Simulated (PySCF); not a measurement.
```xyz
5
charge 0, multiplicity 1
Al   -1.1964   -0.0728   -1.1601
C    -1.0770   -1.4126    0.0091
H    -1.3157    1.2609   -1.9851
H    -0.1212   -1.8329    0.3085
H    -1.9370   -2.0112    0.2947
```

Describe the molecule in this file.

It has 5 atoms: 1 carbon, 3 hydrogen and 1 aluminium (CH3Al). Coordination, clear cases only: 1 C trigonal planar.

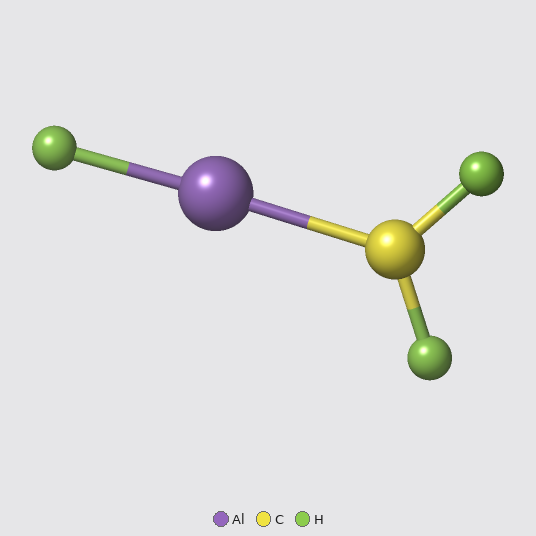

Figure made from data computed with PySCF.

Timing: a run of the r2SCAN-D4/def2-TZVPP calculation behind this (5 atoms in its input) took 4.6 s of wall time on 4 threads of Intel Xeon 6975P-C. The host was shared with other jobs.
